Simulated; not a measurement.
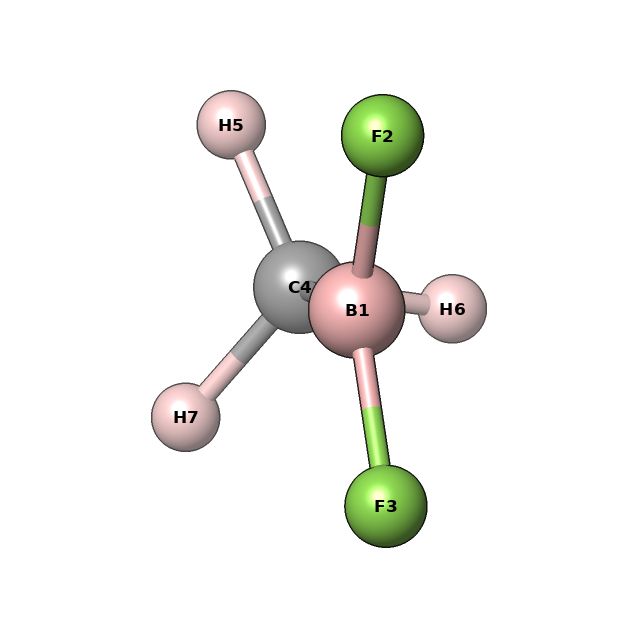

C4 lies behind B1. The molecule seen a little off the B1–C4 bond, B1 in front. Atoms fade into the background with distance from the viewer. Computed geometry: PBE0-D4/def2-TZVP optimisation.

### What is the torsion angle F2–B1–C4–H5? The sign is positive where the front bond must turn clockwise to cover the back bond.

−19°, synperiplanar.

Run time: the PBE0-D4/def2-TZVP relaxation behind this (7 atoms in its input) took 15 s on 4 threads of Intel Xeon at 2.5 GHz. The host was shared, so the time is rough. The program was a development build.
